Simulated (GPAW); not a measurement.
# A Pt chain with a Ni atom bridging one bond: relaxation, then transmission at several levels

Aim: the conductance of a Pt chain with a Ni atom bridging one bond after relaxation, and whether geometry, basis or functional moves it most.

Program: GPAW 26.7.0. Level of theory: GPAW LCAO, PAW setups; relaxation of the junction within the symmetry of its start, lead ends held, in the first sound run; inputs show where later runs differ. Results are calculated unless marked as measured.

### 1. Set-up

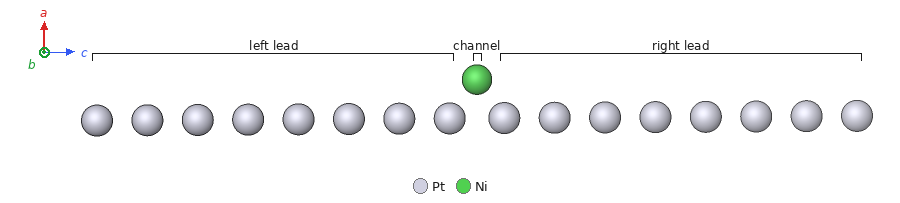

The cell as given, from the side, with the c axis across the page (platinum light grey, nickel green).

The cell holds 17 atoms: 16 Pt and 1 Ni. Its edges and angles: a = 9.000 Å, b = 9.000 Å, c = 38.600 Å, α = 90.0°, β = 90.0°, γ = 90.0°. Regions: left lead, 8 atoms (8 Pt); channel, 1 atom (1 Ni); right lead, 8 atoms (8 Pt). Vacuum lies along a and b. The structure is stacked along c, and the current runs across the ab planes.

### 2. Relaxation

Transmission follows bond lengths closely, so the atoms between the held lead ends are relaxed first, within whatever symmetry the start has.

run.py

```python
import json
from ase import Atoms
from ase.constraints import FixAtoms
from ase.optimize import BFGS
from gpaw import GPAW, FermiDirac

device = Atoms(
    ['Pt', 'Pt', 'Pt', 'Pt', 'Pt', 'Pt', 'Pt', 'Pt', 'Ni', 'Pt', 'Pt', 'Pt', 'Pt', 'Pt', 'Pt', 'Pt', 'Pt'],
    positions=[
        [4.50000, 4.50000, 1.20000],
        [4.50000, 4.50000, 3.60000],
        [4.50000, 4.50000, 6.00000],
        [4.50000, 4.50000, 8.40000],
        [4.50000, 4.50000, 10.80000],
        [4.50000, 4.50000, 13.20000],
        [4.50000, 4.50000, 15.60000],
        [4.50000, 4.50000, 18.00000],
        [6.33239, 4.50000, 19.30000],
        [4.50000, 4.50000, 20.60000],
        [4.50000, 4.50000, 23.00000],
        [4.50000, 4.50000, 25.40000],
        [4.50000, 4.50000, 27.80000],
        [4.50000, 4.50000, 30.20000],
        [4.50000, 4.50000, 32.60000],
        [4.50000, 4.50000, 35.00000],
        [4.50000, 4.50000, 37.40000]],
    cell=[[9.0, 0.0, 0.0], [0.0, 9.0, 0.0], [0.0, 0.0, 38.6]],
    pbc=True,
    magmoms=[0.0, 0.0, 0.0, 0.0, 0.0, 0.0, 0.0, 0.0, 1.0, 0.0, 0.0, 0.0, 0.0, 0.0, 0.0, 0.0, 0.0])

device.set_constraint(FixAtoms([0, 1, 2, 3, 4, 5, 6, 10, 11, 12, 13, 14, 15, 16]))
device.calc = GPAW(mode='lcao', basis='dzp', xc='PBE', h=0.18,
                   kpts={'size': (1, 1, 2), 'gamma': True},
                   symmetry={'tolerance': 1e-3, 'extra_ids': [1, 1, 1, 1, 1, 1, 1, 0, 0, 0, 1, 1, 1, 1, 1, 1, 1]},
                   occupations=FermiDirac(0.1), maxiter=250,
                   mixer=dict(beta=0.05, nmaxold=8, weight=100.0),
                   convergence=dict(density=0.0001), txt='relax.txt')
path = []
opt = BFGS(device, maxstep=0.15)
opt.attach(lambda: path.append((device.get_potential_energy(), device.positions.tolist(), device.get_forces().tolist())))
relaxed = bool(opt.run(fmax=0.05, steps=50))
json.dump(dict(relaxed=relaxed, path=path, positions=device.positions.tolist(), moments=device.get_magnetic_moments().tolist(),
               forces=device.get_forces(apply_constraint=False).tolist()), open('result.json', 'w'))
```

On the command line:

```bash
$ OMP_NUM_THREADS=1 OPENBLAS_NUM_THREADS=1 python run.py
```

What it wrote:

```text
Step          Energy          fmax
BFGS:    0      -52.651121        1.971832
BFGS:    1      -52.720706        1.061433
BFGS:    2      -52.765153        0.501533
BFGS:    3      -52.776686        0.343536
BFGS:    4      -52.780580        0.186726
BFGS:    5      -52.781597        0.142135
BFGS:    6      -52.782214        0.127402
BFGS:    7      -52.782847        0.184548
BFGS:    8      -52.787743        0.299489
BFGS:    9      -52.801988        0.689187
BFGS:   10      -52.823274        1.155732
BFGS:   11      -52.850335        1.535611
BFGS:   12      -52.874961        1.864150
BFGS:   13      -52.916331        1.922096
BFGS:   14      -52.985213        1.600588
BFGS:   15      -53.071620        0.596904
BFGS:   16      -53.088836        0.222079
BFGS:   17      -53.095264        0.186271
BFGS:   18      -53.097856        0.113294
BFGS:   19      -53.099009        0.023328
```

Run time: 1.7 h. Hardware: 1 thread of Arm Neoverse V1, shared host; peak memory 2.5 GiB.

Step by step:

| step | energy less that of the first step (eV) | largest force (eV/Å) |
| --- | --- | --- |
| 1 | 0.0000 | 1.9718 |
| 2 | -0.0681 | 1.0614 |
| 3 | -0.1103 | 0.5015 |
| 4 | -0.1205 | 0.3435 |
| 5 | -0.1238 | 0.1867 |
| 6 | -0.1246 | 0.1421 |
| 7 | -0.1253 | 0.1274 |
| 8 | -0.1261 | 0.1845 |
| 9 | -0.1314 | 0.2995 |
| 10 | -0.1461 | 0.6892 |
| 11 | -0.1664 | 1.1557 |
| 12 | -0.1910 | 1.5356 |
| 13 | -0.2119 | 1.8641 |
| 14 | -0.2485 | 1.9221 |
| 15 | -0.3113 | 1.6006 |
| 16 | -0.3947 | 0.5969 |
| 17 | -0.4121 | 0.2221 |
| 18 | -0.4183 | 0.1863 |
| 19 | -0.4214 | 0.1133 |
| 20 | -0.4223 | 0.0233 |

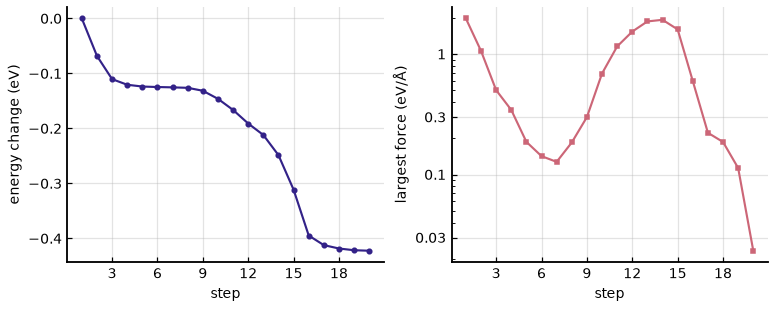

Energy and largest force along the relaxation.

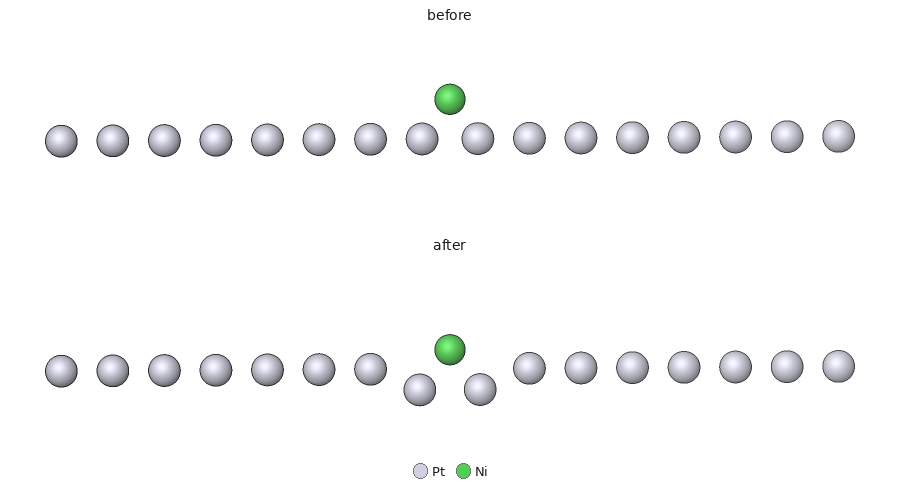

The structure before and after the relaxation, drawn at the same scale.

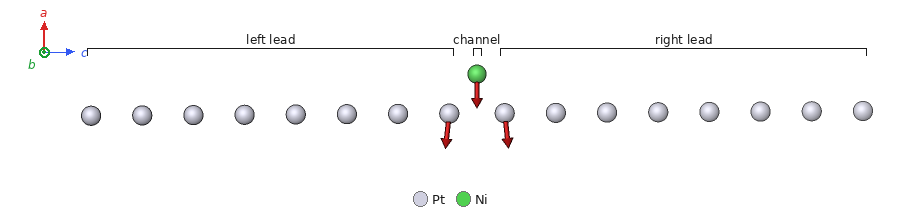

Displacements in the relaxation, exaggerated; the longest in the cell stands for 0.98 Å.

The atoms that moved most (Å):

| atom | dx | dy | dz | length |
| --- | --- | --- | --- | --- |
| Pt8 | -0.973 | 0.000 | -0.106 | 0.978 |
| Pt10 | -0.973 | 0.000 | 0.106 | 0.978 |
| Ni9 | -0.949 | 0.000 | 0.000 | 0.949 |

Numbers from this step:

```
sum of the site moments : 1.985 μB
```

Site moment by atom:

| atom | site moment (μB) |
| --- | --- |
| Pt1 | -0.01 |
| Pt2 | 0.01 |
| Pt3 | 0.01 |
| Pt4 | -0.02 |
| Pt5 | -0.03 |
| Pt6 | 0.00 |
| Pt7 | 0.09 |
| Pt8 | 0.34 |
| Ni9 | 1.17 |
| Pt10 | 0.34 |
| Pt11 | 0.09 |
| Pt12 | 0.00 |
| Pt13 | -0.03 |
| Pt14 | -0.02 |
| Pt15 | 0.01 |
| Pt16 | 0.01 |
| Pt17 | -0.01 |

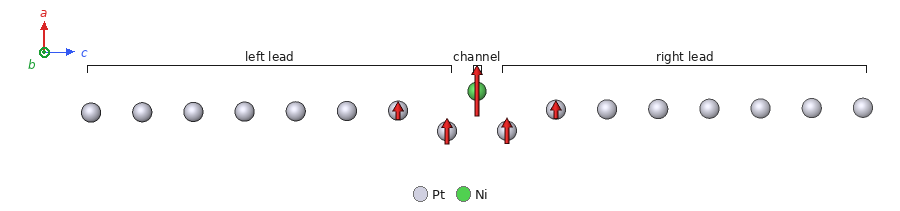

Site moment as arrows, the longest 1.17 μB. Up and down stand for the sign. Arrows give size and sign along the axis of quantisation, drawn up and down the page. Each arrow also spans its atom, so small moments look longer than they are.

The relaxation lowered the energy of the cell by 0.422 eV (energies extrapolated to zero smearing; the optimiser's log prints free energies). The largest force left on a free atom is 0.023 eV/Å.

### 3. Double-zeta polarised basis

Localised orbitals split the wire into layers that couple to their neighbours alone, which is what the Green's function method needs; double zeta with polarisation is the usual level for numbers.

This step: GPAW LCAO, PAW setups; Landauer transmission from Green's functions with principal layers (ASE), zero bias (GPAW 26.7.0).

run.py

```python
import json
import numpy as np
from ase import Atoms
from ase.transport.calculators import TransportCalculator
from gpaw import GPAW, FermiDirac
from gpaw.lcao.tools import get_lcao_hamiltonian
from scipy.linalg import eigh

# The junction with lead layers at both ends, along the third cell vector
device = Atoms(
    ['Pt', 'Pt', 'Pt', 'Pt', 'Pt', 'Pt', 'Pt', 'Pt', 'Ni', 'Pt', 'Pt', 'Pt', 'Pt', 'Pt', 'Pt', 'Pt', 'Pt'],
    positions=[
        [4.50000, 4.50000, 1.20000],
        [4.50000, 4.50000, 3.60000],
        [4.50000, 4.50000, 6.00000],
        [4.50000, 4.50000, 8.40000],
        [4.50000, 4.50000, 10.80000],
        [4.50000, 4.50000, 13.20000],
        [4.50000, 4.50000, 15.60000],
        [3.52736, 4.50000, 17.89435],
        [5.38290, 4.50000, 19.30000],
        [3.52736, 4.50000, 20.70565],
        [4.50000, 4.50000, 23.00000],
        [4.50000, 4.50000, 25.40000],
        [4.50000, 4.50000, 27.80000],
        [4.50000, 4.50000, 30.20000],
        [4.50000, 4.50000, 32.60000],
        [4.50000, 4.50000, 35.00000],
        [4.50000, 4.50000, 37.40000]],
    cell=[[9.0, 0.0, 0.0], [0.0, 9.0, 0.0], [0.0, 0.0, 38.6]],
    pbc=True,
    magmoms=[0.0, 0.0, 0.0, 0.0, 0.0, 0.0, 0.0, 0.0, 1.0, 0.0, 0.0, 0.0, 0.0, 0.0, 0.0, 0.0, 0.0])

# One principal layer of the lead: the first 5 atoms of the device
lead = Atoms(
    ['Pt', 'Pt', 'Pt', 'Pt', 'Pt'],
    positions=[
        [4.50000, 4.50000, 1.20000],
        [4.50000, 4.50000, 3.60000],
        [4.50000, 4.50000, 6.00000],
        [4.50000, 4.50000, 8.40000],
        [4.50000, 4.50000, 10.80000]],
    cell=[[9.0, 0.0, 0.0], [0.0, 9.0, 0.0], [0.0, 0.0, 12.0]],
    pbc=True,
    magmoms=[0.0, 0.0, 0.0, 0.0, 0.0])

settings = dict(mode='lcao', basis='dzp', xc='PBE', h=0.18,
                occupations=FermiDirac(0.1), maxiter=250,
                mixer=dict(beta=0.05, nmaxold=8, weight=100.0),
                convergence=dict(density=0.0001))
energies = np.arange(-2, 2 + 1e-9, 0.025)
eta = 0.0001
n1, n2 = 1, 1
# k and -k transmit alike, so half of the mesh across the current serves
mesh = [(i, j) for i in range(n1) for j in range(n2) if (i, j) <= (-i % n1, -j % n2)]
weights = np.array([1 if (i, j) == (-i % n1, -j % n2) else 2 for i, j in mesh]) / (n1 * n2)

# [... helper functions left out ...]
fermi_lead = ground_state(lead, (1, 1, 10), 'lead.txt')
fermi_device = ground_state(device, (1, 1, 2), 'device.txt')
# [... loop over the mesh left out, but for ...]
        # Shift the lead onto the potential of the device's first layer
        shift = ((H[:, 0, 0] - H0[:, 0, 0]) / S0[0, 0]).real.mean()
# [...]
kT = 8.617333e-5 * 300
bias = [0.1, 0.2, 0.5, 1.0, 1.5, 2.0]
# [... integrals and printing left out ...]
```

What it wrote:

```text
basis functions: device 459, principal layer 135
Fermi level: lead -4.5366 eV, device -4.3191 eV; lead shifted by -0.0006 eV
largest coupling past the next layer 8.09e-06 eV, largest misfit of the first layer 0.231 eV
  E-E_F (eV)   T up        T down      [channel counts left out]
    -2.000    1.8549e+00  1.9317e+00
    -1.975    1.8769e+00  1.8743e+00
    -1.950    1.8977e+00  1.8184e+00
    -1.925    1.9172e+00  1.7648e+00
    -1.900    1.9354e+00  1.7142e+00
    -1.875    1.9526e+00  1.6677e+00
    -1.850    1.9688e+00  1.6260e+00
    -1.825    1.9842e+00  1.5899e+00
    -1.800    1.9994e+00  1.5597e+00
    -1.775    2.0147e+00  1.5357e+00
    -1.750    2.0309e+00  1.5176e+00
    -1.725    2.0492e+00  1.5049e+00
    -1.700    2.0722e+00  1.4968e+00
    -1.675    2.1055e+00  1.4920e+00
    -1.650    2.1657e+00  1.4890e+00
    -1.625    2.3007e+00  1.4853e+00
[...]
1.825    9.7955e-01  9.8374e-01
     1.850    9.7814e-01  9.8258e-01
     1.875    9.7672e-01  9.8137e-01
     1.900    9.7529e-01  9.8014e-01
     1.925    9.7385e-01  9.7888e-01
     1.950    9.7240e-01  9.7761e-01
     1.975    9.7096e-01  9.7632e-01
     2.000    9.6951e-01  9.7502e-01
conductance at 300 K: 1.6035 G0 a cell; thermopower 0.3604 uV/K
current from the zero-bias T(E) at 0.1 V: 12.558 uA
current from the zero-bias T(E) at 0.2 V: 25.638 uA
current from the zero-bias T(E) at 0.5 V: 65.409 uA
current from the zero-bias T(E) at 1.0 V: 137.26 uA
current from the zero-bias T(E) at 1.5 V: 201.56 uA
current from the zero-bias T(E) at 2.0 V: 268.45 uA
```

Wall time 20 min (1 thread); peak memory 2.7 GiB.

Numbers from this step:

- junction conductance per cell: 1.603 G₀
- largest coupling past the next principal layer: 8.09e-6 eV
- largest misfit of the first principal layer: 0.2306 eV
- shift that aligns the lead: -5.68e-4 eV
- basis functions of the junction: 459
- basis functions of a principal layer: 135
- transmission, spin up: 1.740
- transmission, spin down: 1.421

Each spin. The transmission, zone mean by energy, zero at the Fermi level:

| energy (eV) | T up | T down |
| --- | --- | --- |
| -2.000 | 1.85 | 1.93 |
| -1.800 | 2.00 | 1.56 |
| -1.625 | 2.30 | 1.49 |
| -1.600 | 1.38 | 1.47 |
| -1.550 | 2.66 | 2.03 |
| -1.400 | 2.01 | 1.76 |
| -1.200 | 1.70 | 2.60 |
| -1.000 | 2.73 | 2.36 |
| -0.950 | 2.92 | 2.49 |
| -0.800 | 2.49 | 2.59 |
| -0.650 | 2.65 | 2.69 |
| -0.600 | 2.60 | 2.63 |
| -0.400 | 2.70 | 2.50 |
| -0.200 | 2.06 | 1.68 |
| 0.000 | 1.74 | 1.42 |
| 0.050 | 1.64 | 1.91 |
| 0.200 | 1.29 | 1.65 |
| 0.400 | 1.07 | 1.39 |
| 0.600 | 0.923 | 0.494 |
| 0.800 | 0.896 | 0.702 |
| 1.000 | 0.974 | 0.903 |
| 1.200 | 0.938 | 0.971 |
| 1.400 | 0.998 | 0.987 |
| 1.600 | 0.991 | 0.989 |
| 1.800 | 0.981 | 0.985 |
| 2.000 | 0.970 | 0.975 |

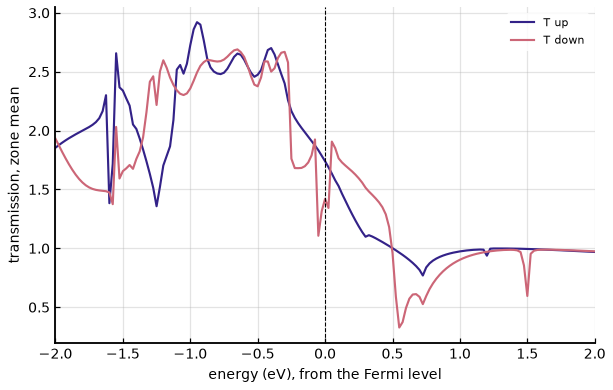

Transmission, zone mean against energy.

Not self-consistent under bias; the bias window is split evenly. The current through one cell, from the zero-bias transmission by bias:

| bias (V) | current through one cell, from the zero-bias transmission (μA) |
| --- | --- |
| 0.100 | 12.6 |
| 0.200 | 25.6 |
| 0.500 | 65.4 |
| 1.000 | 137 |
| 1.500 | 202 |
| 2.000 | 268 |

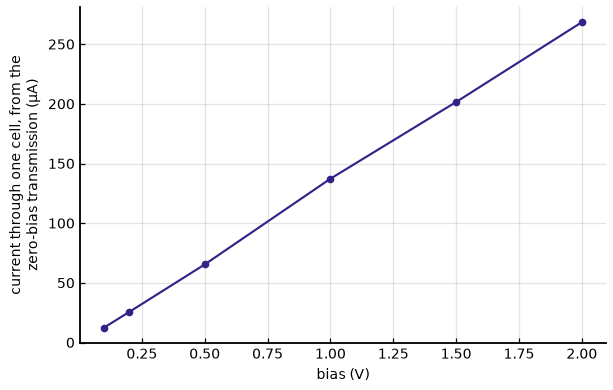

Current through one cell, from the zero-bias transmission, plotted against bias.

The transmission of the three most open eigenchannels by energy, zero at the Fermi level:

| energy (eV) | channel 1 up | channel 2 up | channel 3 up | channel 1 down | channel 2 down | channel 3 down |
| --- | --- | --- | --- | --- | --- | --- |
| -2.000 | 0.998 | 0.647 | 0.209 | 0.983 | 0.609 | 0.340 |
| -1.500 | 0.932 | 0.583 | 0.471 | 0.909 | 0.619 | 0.126 |
| -1.000 | 0.903 | 0.871 | 0.590 | 0.995 | 0.551 | 0.476 |
| -0.500 | 0.978 | 0.688 | 0.620 | 0.916 | 0.778 | 0.441 |
| 0.000 | 0.894 | 0.414 | 0.400 | 0.958 | 0.375 | 0.0506 |
| 0.500 | 0.863 | 0.124 | 0.0141 | 0.673 | 0.284 | 0.00487 |
| 1.000 | 0.974 | 6.8e-7 | 0 | 0.903 | 7.8e-7 | 0 |
| 1.500 | 0.995 | 7.1e-7 | 0 | 0.596 | 8.5e-7 | 0 |
| 2.000 | 0.970 | 7.3e-7 | 0 | 0.975 | 8.5e-7 | 0 |

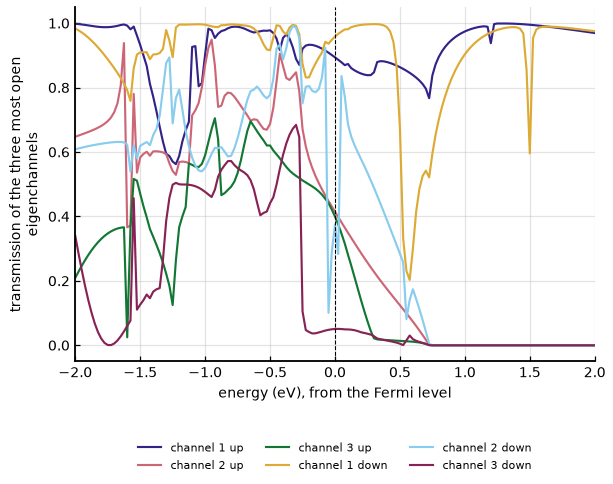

Transmission of the three most open eigenchannels, plotted against energy.

Site moment by atom:

| atom | site moment (μB) |
| --- | --- |
| Pt1 | -0.01 |
| Pt2 | 0.01 |
| Pt3 | 0.02 |
| Pt4 | -0.02 |
| Pt5 | -0.03 |
| Pt6 | 0.00 |
| Pt7 | 0.09 |
| Pt8 | 0.34 |
| Ni9 | 1.17 |
| Pt10 | 0.34 |
| Pt11 | 0.09 |
| Pt12 | 0.00 |
| Pt13 | -0.03 |
| Pt14 | -0.02 |
| Pt15 | 0.02 |
| Pt16 | 0.01 |
| Pt17 | -0.01 |

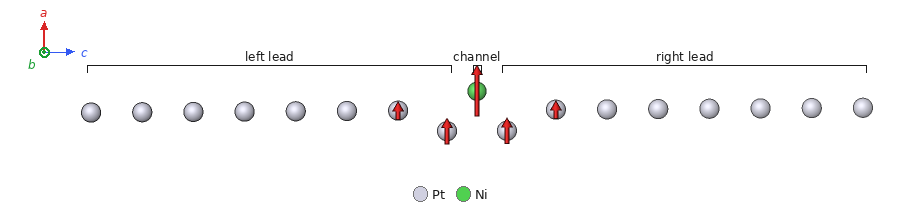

Site moment as arrows, the longest 1.17 μB. Up and down stand for the sign. Arrows give size and sign along the axis of quantisation, drawn up and down the page. Each arrow also spans its atom, so small moments look longer than they are.

Couplings past the next layer reach 8.1e-6 eV, small enough to drop; the matrix elements of the cell's first layer differ from the bulk lead's by up to 0.23 eV. That layer keeps its own values in the calculation, and only beyond it is the lead taken as perfect. The Fermi levels of lead and junction count from different zeros of potential, one for each periodic cell; with both set to zero, the small remaining shift is what aligns them. Without spin-orbit coupling, which is large for these atoms, channel counts and T are those of the scalar-relativistic bands. By hand: G = 1.603 × 77.48 μS = 124 μS, a resistance of 8.05 kΩ; at 0.1 V a linear junction would pass 12.4 μA, and the integral over the bias window gives 12.6 μA.

(Continued in part 2 of 3.)

[Logs are printed without paths, hosts, clocks, repeated set-up lines and the standing remarks that a program may print on its own settings, such as how far it seeks lower states.]

[Hosts, paths, dates, database ids (printed as entryN), source tags and the programs' standing remarks are cut or masked in the printed files.]
